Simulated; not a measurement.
Molecular dynamics, with input and output: SnPH$_{6}$Cl (part 1 of 3)

System: SnPH$_{6}$Cl.
Method: RKS PBE-D4/def2-SVP.

It belongs to a series of runs on one base structure; here: dynamics from the highest image of the converged band. Figures and captions count atoms from 1; the log counts them from 0 in places.

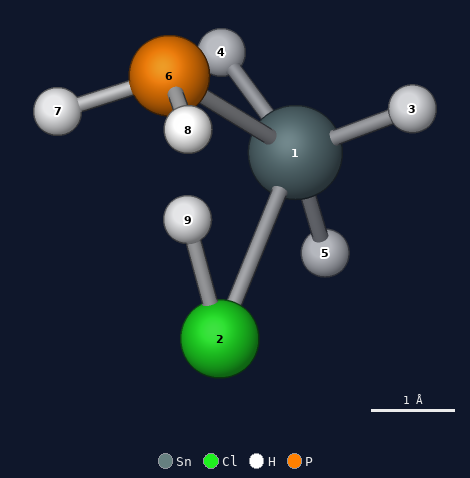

**Figure 1.** The input geometry (ball-and-stick view, seen at a tilt; atoms are numbered from 1 in the order of the input). Sticks mark near contacts. Bond lengths as drawn: Cl–H 1.58 Å, Cl–Sn 2.79 Å, H–P 1.44 Å, H–Sn 1.72 to 1.74 Å and P–Sn 2.81 Å.

### Input file
```yaml
crystal:
  periodic: [false, false, false]
  atoms:
    - { symbol: Sn, position_ang: [-0.168439, -0.058016, -0.192658] }
    - { symbol: Cl, position_ang: [-0.388128, -1.736478, 2.028362] }
    - { symbol: H, position_ang: [0.526931, 1.42236, 0.348192] }
    - { symbol: H, position_ang: [-1.175985, 0.038587, -1.603915] }
    - { symbol: H, position_ang: [1.055677, -1.22816, -0.563071] }
    - { symbol: P, position_ang: [-2.573368, 0.643184, 1.087558] }
    - { symbol: H, position_ang: [-3.476003, -0.474747, 1.077159] }
    - { symbol: H, position_ang: [-2.509957, 0.761361, 2.519416] }
    - { symbol: H, position_ang: [-1.507426, -0.680191, 1.682157] }
basis:
  gaussian: { orbitals: def2-SVP }
hamiltonian:
  xc: pbe
  dispersion: d4
md:
  timestep: 0.5
  n_steps: 200
  ensemble: nve
  temperature: 300.0
  initial_velocities: maxwell_boltzmann
  seed: 6581
```

Run as:
```bash
dft run input.yaml --threads 2 --pin off --max-ram 3072MiB --backend cpu --events-out ev --progress --plain --runs-dir out
```

### Output
```
Engine: dft, aarch64-unknown-linux-gnu
Functional definition: PBE
  parameter kappa = 0.804
  parameter beta = 0.06672455060314922
  exchange = pbe_x(kappa = kappa, mu = beta*pi^2/3)
  correlation = pbe_c(beta = beta)
1041 factors; their error is unknown
mean field evaluation 1: about -27720.7187 eV, gradient 1.9e1 eV
mean field evaluation 2: about -27720.3125 eV, gradient 2.2e1 eV
mean field evaluation 4: about -27721.9365 eV, gradient 7.2e-1 eV
mean field evaluation 8: about -27721.9162 eV, gradient 1.0e-1 eV
mean field evaluation 16: about -27721.9162 eV, gradient 2.4e-5 eV
mean field -27721.91620592 eV, -1018.7616299779 hartree, gradient 2.4e-5 eV, S^2 0.000000; 0 other end points of the search recorded, 0 dependent functions left out
the calculation of the forces begins
reference -27721.91624510 eV, -1018.7616314176 hartree; 30, 30 occupied and 62, 62 virtual orbitals, 1041 factors
md step     0: t =     0.00 fs  T =   300.0 K  F+E_penalty+E_count = -27722.14472227 eV  E_kin = 0.271446 eV  conserved = -27721.87327627 eV  (25 SCF iters)
these checks for a lower state are left out or cut short: starts, cluster_reference, orbital_swaps, neighbouring_geometries, increment
1041 factors; their error is unknown
mean field -27721.91449826 eV, -1018.7615672225 hartree, gradient 1.8e-5 eV, S^2 0.000000; 0 other end points of the search recorded, 0 dependent functions left out
the calculation of the forces begins
reference -27721.91453745 eV, -1018.7615686626 hartree; 30, 30 occupied and 62, 62 virtual orbitals, 1041 factors
md step     1: t =     0.50 fs  T =   298.1 K  F+E_penalty+E_count = -27722.14296168 eV  E_kin = 0.269702 eV  conserved = -27721.87326015 eV  (27 SCF iters)
[... from here on the SCF iterations and repeated set-up lines of each step are left out, up to the last step ...]
md step     2: t =     1.00 fs  T =   292.9 K  F+E_penalty+E_count = -27722.13824309 eV  E_kin = 0.265020 eV  conserved = -27721.87322321 eV  (27 SCF iters)
md step     3: t =     1.50 fs  T =   285.1 K  F+E_penalty+E_count = -27722.13113641 eV  E_kin = 0.257966 eV  conserved = -27721.87317016 eV  (26 SCF iters)
md step     4: t =     2.00 fs  T =   275.6 K  F+E_penalty+E_count = -27722.12246640 eV  E_kin = 0.249358 eV  conserved = -27721.87310852 eV  (27 SCF iters)
md step     5: t =     2.50 fs  T =   265.4 K  F+E_penalty+E_count = -27722.11320016 eV  E_kin = 0.240154 eV  conserved = -27721.87304619 eV  (26 SCF iters)
md step     6: t =     3.00 fs  T =   255.7 K  F+E_penalty+E_count = -27722.10432047 eV  E_kin = 0.231329 eV  conserved = -27721.87299105 eV  (27 SCF iters)
md step     7: t =     3.50 fs  T =   247.3 K  F+E_penalty+E_count = -27722.09670329 eV  E_kin = 0.223754 eV  conserved = -27721.87294916 eV  (26 SCF iters)
md step     8: t =     4.00 fs  T =   241.0 K  F+E_penalty+E_count = -27722.09102320 eV  E_kin = 0.218099 eV  conserved = -27721.87292382 eV  (26 SCF iters)
md step     9: t =     4.50 fs  T =   237.4 K  F+E_penalty+E_count = -27722.08770134 eV  E_kin = 0.214786 eV  conserved = -27721.87291533 eV  (26 SCF iters)
md step    10: t =     5.00 fs  T =   236.5 K  F+E_penalty+E_count = -27722.08690051 eV  E_kin = 0.213979 eV  conserved = -27721.87292114 eV  (27 SCF iters)
md step    11: t =     5.50 fs  T =   238.3 K  F+E_penalty+E_count = -27722.08856229 eV  E_kin = 0.215625 eV  conserved = -27721.87293714 eV  (27 SCF iters)
md step    12: t =     6.00 fs  T =   242.6 K  F+E_penalty+E_count = -27722.09247047 eV  E_kin = 0.219512 eV  conserved = -27721.87295887 eV  (27 SCF iters)
md step    13: t =     6.50 fs  T =   249.0 K  F+E_penalty+E_count = -27722.09832243 eV  E_kin = 0.225340 eV  conserved = -27721.87298265 eV  (27 SCF iters)
md step    14: t =     7.00 fs  T =   257.3 K  F+E_penalty+E_count = -27722.10579030 eV  E_kin = 0.232784 eV  conserved = -27721.87300612 eV  (27 SCF iters)
md step    15: t =     7.50 fs  T =   266.9 K  F+E_penalty+E_count = -27722.11455970 eV  E_kin = 0.241531 eV  conserved = -27721.87302917 eV  (27 SCF iters)
md step    16: t =     8.00 fs  T =   277.7 K  F+E_penalty+E_count = -27722.12433801 eV  E_kin = 0.251285 eV  conserved = -27721.87305347 eV  (26 SCF iters)
md step    17: t =     8.50 fs  T =   289.3 K  F+E_penalty+E_count = -27722.13483422 eV  E_kin = 0.261752 eV  conserved = -27721.87308210 eV  (27 SCF iters)
md step    18: t =     9.00 fs  T =   301.3 K  F+E_penalty+E_count = -27722.14571828 eV  E_kin = 0.272600 eV  conserved = -27721.87311871 eV  (26 SCF iters)
md step    19: t =     9.50 fs  T =   313.2 K  F+E_penalty+E_count = -27722.15657398 eV  E_kin = 0.283408 eV  conserved = -27721.87316569 eV  (27 SCF iters)
md step    20: t =    10.00 fs  T =   324.5 K  F+E_penalty+E_count = -27722.16686850 eV  E_kin = 0.293646 eV  conserved = -27721.87322269 eV  (27 SCF iters)
md step    21: t =    10.50 fs  T =   334.5 K  F+E_penalty+E_count = -27722.17596512 eV  E_kin = 0.302680 eV  conserved = -27721.87328463 eV  (27 SCF iters)
md step    22: t =    11.00 fs  T =   342.5 K  F+E_penalty+E_count = -27722.18320733 eV  E_kin = 0.309869 eV  conserved = -27721.87333864 eV  (26 SCF iters)
md step    23: t =    11.50 fs  T =   347.8 K  F+E_penalty+E_count = -27722.18810356 eV  E_kin = 0.314737 eV  conserved = -27721.87336644 eV  (27 SCF iters)
md step    24: t =    12.00 fs  T =   350.6 K  F+E_penalty+E_count = -27722.19060022 eV  E_kin = 0.317254 eV  conserved = -27721.87334583 eV  (27 SCF iters, 3 dispersion substeps)
md step    25: t =    12.50 fs  T =   351.6 K  F+E_penalty+E_count = -27722.19139528 eV  E_kin = 0.318136 eV  conserved = -27721.87325917 eV  (26 SCF iters, 3 dispersion substeps)
md step    26: t =    13.00 fs  T =   352.6 K  F+E_penalty+E_count = -27722.19217008 eV  E_kin = 0.319066 eV  conserved = -27721.87310447 eV  (27 SCF iters, 3 dispersion substeps)
md step    27: t =    13.50 fs  T =   356.6 K  F+E_penalty+E_count = -27722.19557604 eV  E_kin = 0.322670 eV  conserved = -27721.87290633 eV  (26 SCF iters, 3 dispersion substeps)
md step    28: t =    14.00 fs  T =   367.1 K  F+E_penalty+E_count = -27722.20483262 eV  E_kin = 0.332117 eV  conserved = -27721.87271598 eV  (26 SCF iters, 3 dispersion substeps)
md step    29: t =    14.50 fs  T =   387.2 K  F+E_penalty+E_count = -27722.22293738 eV  E_kin = 0.350339 eV  conserved = -27721.87259839 eV  (26 SCF iters, 3 dispersion substeps)
md step    30: t =    15.00 fs  T =   419.0 K  F+E_penalty+E_count = -27722.25169992 eV  E_kin = 0.379096 eV  conserved = -27721.87260432 eV  (26 SCF iters, 3 dispersion substeps)
md step    31: t =    15.50 fs  T =   462.2 K  F+E_penalty+E_count = -27722.29099424 eV  E_kin = 0.418248 eV  conserved = -27721.87274616 eV  (26 SCF iters, 3 dispersion substeps)
md step    32: t =    16.00 fs  T =   514.6 K  F+E_penalty+E_count = -27722.33858717 eV  E_kin = 0.465597 eV  conserved = -27721.87299059 eV  (27 SCF iters, 3 dispersion substeps)
md step    33: t =    16.50 fs  T =   571.8 K  F+E_penalty+E_count = -27722.39064796 eV  E_kin = 0.517374 eV  conserved = -27721.87327382 eV  (27 SCF iters, 3 dispersion substeps)
md step    34: t =    17.00 fs  T =   629.1 K  F+E_penalty+E_count = -27722.44271503 eV  E_kin = 0.569186 eV  conserved = -27721.87352891 eV  (26 SCF iters, 3 dispersion substeps)
md step    35: t =    17.50 fs  T =   681.9 K  F+E_penalty+E_count = -27722.49071799 eV  E_kin = 0.617009 eV  conserved = -27721.87370949 eV  (26 SCF iters, 3 dispersion substeps)
md step    36: t =    18.00 fs  T =   727.1 K  F+E_penalty+E_count = -27722.53170935 eV  E_kin = 0.657912 eV  conserved = -27721.87379764 eV  (24 SCF iters, 3 dispersion substeps)
md step    37: t =    18.50 fs  T =   763.0 K  F+E_penalty+E_count = -27722.56417194 eV  E_kin = 0.690373 eV  conserved = -27721.87379926 eV  (24 SCF iters, 3 dispersion substeps)
md step    38: t =    19.00 fs  T =   789.4 K  F+E_penalty+E_count = -27722.58796042 eV  E_kin = 0.714227 eV  conserved = -27721.87373346 eV  (25 SCF iters, 3 dispersion substeps)
md step    39: t =    19.50 fs  T =   807.2 K  F+E_penalty+E_count = -27722.60402837 eV  E_kin = 0.730406 eV  conserved = -27721.87362281 eV  (24 SCF iters, 3 dispersion substeps)
md step    40: t =    20.00 fs  T =   818.5 K  F+E_penalty+E_count = -27722.61408564 eV  E_kin = 0.740598 eV  conserved = -27721.87348814 eV  (25 SCF iters, 3 dispersion substeps)
md step    41: t =    20.50 fs  T =   825.5 K  F+E_penalty+E_count = -27722.62027302 eV  E_kin = 0.746928 eV  conserved = -27721.87334465 eV  (27 SCF iters, 3 dispersion substeps)
md step    42: t =    21.00 fs  T =   830.8 K  F+E_penalty+E_count = -27722.62489756 eV  E_kin = 0.751691 eV  conserved = -27721.87320666 eV  (27 SCF iters, 3 dispersion substeps)
md step    43: t =    21.50 fs  T =   836.8 K  F+E_penalty+E_count = -27722.63021395 eV  E_kin = 0.757130 eV  conserved = -27721.87308349 eV  (26 SCF iters, 3 dispersion substeps)
md step    44: t =    22.00 fs  T =   845.8 K  F+E_penalty+E_count = -27722.63825750 eV  E_kin = 0.765274 eV  conserved = -27721.87298322 eV  (26 SCF iters, 3 dispersion substeps)
md step    45: t =    22.50 fs  T =   859.6 K  F+E_penalty+E_count = -27722.65070434 eV  E_kin = 0.777792 eV  conserved = -27721.87291232 eV  (27 SCF iters, 3 dispersion substeps)
md step    46: t =    23.00 fs  T =   879.6 K  F+E_penalty+E_count = -27722.66875601 eV  E_kin = 0.795879 eV  conserved = -27721.87287676 eV  (26 SCF iters, 3 dispersion substeps)
md step    47: t =    23.50 fs  T =   906.4 K  F+E_penalty+E_count = -27722.69304094 eV  E_kin = 0.820159 eV  conserved = -27721.87288195 eV  (27 SCF iters, 3 dispersion substeps)
md step    48: t =    24.00 fs  T =   940.1 K  F+E_penalty+E_count = -27722.72353167 eV  E_kin = 0.850600 eV  conserved = -27721.87293138 eV  (26 SCF iters, 3 dispersion substeps)
md step    49: t =    24.50 fs  T =   979.7 K  F+E_penalty+E_count = -27722.75948581 eV  E_kin = 0.886458 eV  conserved = -27721.87302749 eV  (27 SCF iters, 3 dispersion substeps)
md step    50: t =    25.00 fs  T =  1023.7 K  F+E_penalty+E_count = -27722.79941840 eV  E_kin = 0.926249 eV  conserved = -27721.87316941 eV  (27 SCF iters, 3 dispersion substeps)
md step    51: t =    25.50 fs  T =  1069.6 K  F+E_penalty+E_count = -27722.84113271 eV  E_kin = 0.967784 eV  conserved = -27721.87334903 eV  (26 SCF iters, 3 dispersion substeps)
md step    52: t =    26.00 fs  T =  1114.4 K  F+E_penalty+E_count = -27722.88185378 eV  E_kin = 1.008305 eV  conserved = -27721.87354910 eV  (25 SCF iters, 3 dispersion substeps)
md step    53: t =    26.50 fs  T =  1154.7 K  F+E_penalty+E_count = -27722.91851276 eV  E_kin = 1.044773 eV  conserved = -27721.87373950 eV  (25 SCF iters, 3 dispersion substeps)
md step    54: t =    27.00 fs  T =  1187.4 K  F+E_penalty+E_count = -27722.94822631 eV  E_kin = 1.074350 eV  conserved = -27721.87387605 eV  (26 SCF iters, 3 dispersion substeps)
md step    55: t =    27.50 fs  T =  1210.2 K  F+E_penalty+E_count = -27722.96896640 eV  E_kin = 1.095058 eV  conserved = -27721.87390827 eV  (26 SCF iters, 3 dispersion substeps)
md step    56: t =    28.00 fs  T =  1222.9 K  F+E_penalty+E_count = -27722.98030565 eV  E_kin = 1.106509 eV  conserved = -27721.87379661 eV  (26 SCF iters, 3 dispersion substeps)
md step    57: t =    28.50 fs  T =  1227.3 K  F+E_penalty+E_count = -27722.98398020 eV  E_kin = 1.110444 eV  conserved = -27721.87353652 eV  (26 SCF iters, 3 dispersion substeps)
md step    58: t =    29.00 fs  T =  1227.6 K  F+E_penalty+E_count = -27722.98390937 eV  E_kin = 1.110728 eV  conserved = -27721.87318160 eV  (25 SCF iters, 3 dispersion substeps)
md step    59: t =    29.50 fs  T =  1229.6 K  F+E_penalty+E_count = -27722.98537192 eV  E_kin = 1.112532 eV  conserved = -27721.87283968 eV  (26 SCF iters, 3 dispersion substeps)
md step    60: t =    30.00 fs  T =  1238.7 K  F+E_penalty+E_count = -27722.99340369 eV  E_kin = 1.120767 eV  conserved = -27721.87263630 eV  (25 SCF iters, 3 dispersion substeps)
md step    61: t =    30.50 fs  T =  1258.1 K  F+E_penalty+E_count = -27723.01097912 eV  E_kin = 1.138327 eV  conserved = -27721.87265202 eV  (24 SCF iters, 3 dispersion substeps)
md step    62: t =    31.00 fs  T =  1287.5 K  F+E_penalty+E_count = -27723.03785766 eV  E_kin = 1.164979 eV  conserved = -27721.87287898 eV  (24 SCF iters, 3 dispersion substeps)
md step    63: t =    31.50 fs  T =  1323.5 K  F+E_penalty+E_count = -27723.07071716 eV  E_kin = 1.197492 eV  conserved = -27721.87322518 eV  (25 SCF iters, 3 dispersion substeps)
md step    64: t =    32.00 fs  T =  1360.4 K  F+E_penalty+E_count = -27723.10448895 eV  E_kin = 1.230921 eV  conserved = -27721.87356841 eV  (25 SCF iters, 3 dispersion substeps)
md step    65: t =    32.50 fs  T =  1392.9 K  F+E_penalty+E_count = -27723.13414850 eV  E_kin = 1.260335 eV  conserved = -27721.87381335 eV  (25 SCF iters, 3 dispersion substeps)
md step    66: t =    33.00 fs  T =  1417.1 K  F+E_penalty+E_count = -27723.15613253 eV  E_kin = 1.282212 eV  conserved = -27721.87392059 eV  (25 SCF iters, 3 dispersion substeps)
md step    67: t =    33.50 fs  T =  1431.3 K  F+E_penalty+E_count = -27723.16894984 eV  E_kin = 1.295049 eV  conserved = -27721.87390111 eV  (24 SCF iters, 3 dispersion substeps)
md step    68: t =    34.00 fs  T =  1435.9 K  F+E_penalty+E_count = -27723.17304293 eV  E_kin = 1.299249 eV  conserved = -27721.87379412 eV  (24 SCF iters, 3 dispersion substeps)
md step    69: t =    34.50 fs  T =  1433.0 K  F+E_penalty+E_count = -27723.17022306 eV  E_kin = 1.296580 eV  conserved = -27721.87364275 eV  (24 SCF iters, 3 dispersion substeps)
md step    70: t =    35.00 fs  T =  1425.2 K  F+E_penalty+E_count = -27723.16302311 eV  E_kin = 1.289544 eV  conserved = -27721.87347952 eV  (24 SCF iters, 3 dispersion substeps)
md step    71: t =    35.50 fs  T =  1415.6 K  F+E_penalty+E_count = -27723.15417841 eV  E_kin = 1.280853 eV  conserved = -27721.87332543 eV  (24 SCF iters, 3 dispersion substeps)
md step    72: t =    36.00 fs  T =  1407.0 K  F+E_penalty+E_count = -27723.14628506 eV  E_kin = 1.273093 eV  conserved = -27721.87319207 eV  (24 SCF iters, 3 dispersion substeps)
md step    73: t =    36.50 fs  T =  1402.0 K  F+E_penalty+E_count = -27723.14160751 eV  E_kin = 1.268523 eV  conserved = -27721.87308420 eV  (24 SCF iters, 3 dispersion substeps)
md step    74: t =    37.00 fs  T =  1402.5 K  F+E_penalty+E_count = -27723.14198418 eV  E_kin = 1.268980 eV  conserved = -27721.87300418 eV  (25 SCF iters, 3 dispersion substeps)
md step    75: t =    37.50 fs  T =  1410.0 K  F+E_penalty+E_count = -27723.14877611 eV  E_kin = 1.275822 eV  conserved = -27721.87295413 eV  (25 SCF iters, 3 dispersion substeps)
md step    76: t =    38.00 fs  T =  1425.6 K  F+E_penalty+E_count = -27723.16282297 eV  E_kin = 1.289886 eV  conserved = -27721.87293733 eV  (25 SCF iters, 3 dispersion substeps)
md step    77: t =    38.50 fs  T =  1449.4 K  F+E_penalty+E_count = -27723.18438608 eV  E_kin = 1.311428 eV  conserved = -27721.87295838 eV  (24 SCF iters, 3 dispersion substeps)
md step    78: t =    39.00 fs  T =  1481.0 K  F+E_penalty+E_count = -27723.21307825 eV  E_kin = 1.340057 eV  conserved = -27721.87302162 eV  (24 SCF iters, 3 dispersion substeps)
md step    79: t =    39.50 fs  T =  1519.3 K  F+E_penalty+E_count = -27723.24779936 eV  E_kin = 1.374670 eV  conserved = -27721.87312960 eV  (25 SCF iters, 3 dispersion substeps)
md step    80: t =    40.00 fs  T =  1562.1 K  F+E_penalty+E_count = -27723.28670628 eV  E_kin = 1.413426 eV  conserved = -27721.87328025 eV  (24 SCF iters, 3 dispersion substeps)
md step    81: t =    40.50 fs  T =  1606.7 K  F+E_penalty+E_count = -27723.32725741 eV  E_kin = 1.453793 eV  conserved = -27721.87346434 eV  (24 SCF iters, 3 dispersion substeps)
md step    82: t =    41.00 fs  T =  1649.7 K  F+E_penalty+E_count = -27723.36637304 eV  E_kin = 1.492711 eV  conserved = -27721.87366204 eV  (24 SCF iters, 3 dispersion substeps)
md step    83: t =    41.50 fs  T =  1687.5 K  F+E_penalty+E_count = -27723.40075267 eV  E_kin = 1.526911 eV  conserved = -27721.87384132 eV  (26 SCF iters, 3 dispersion substeps)
md step    84: t =    42.00 fs  T =  1716.8 K  F+E_penalty+E_count = -27723.42737043 eV  E_kin = 1.553408 eV  conserved = -27721.87396210 eV  (26 SCF iters, 3 dispersion substeps)
md step    85: t =    42.50 fs  T =  1735.3 K  F+E_penalty+E_count = -27723.44410387 eV  E_kin = 1.570122 eV  conserved = -27721.87398149 eV  (26 SCF iters, 3 dispersion substeps)
md step    86: t =    43.00 fs  T =  1742.3 K  F+E_penalty+E_count = -27723.45037597 eV  E_kin = 1.576505 eV  conserved = -27721.87387079 eV  (26 SCF iters, 3 dispersion substeps)
md step    87: t =    43.50 fs  T =  1739.5 K  F+E_penalty+E_count = -27723.44757636 eV  E_kin = 1.573942 eV  conserved = -27721.87363388 eV  (26 SCF iters, 3 dispersion substeps)
md step    88: t =    44.00 fs  T =  1730.4 K  F+E_penalty+E_count = -27723.43899185 eV  E_kin = 1.565671 eV  conserved = -27721.87332117 eV  (26 SCF iters, 3 dispersion substeps)
md step    89: t =    44.50 fs  T =  1719.7 K  F+E_penalty+E_count = -27723.42906092 eV  E_kin = 1.556038 eV  conserved = -27721.87302243 eV  (26 SCF iters, 3 dispersion substeps)
```

Time and hardware: the PBE-D4/def2-SVP dynamics run behind this (9 atoms in its input) took 4.9 min of wall time on 2 threads of Arm Neoverse V1, with a peak memory of 0.13 GiB. The host was shared, and the program was a development build.
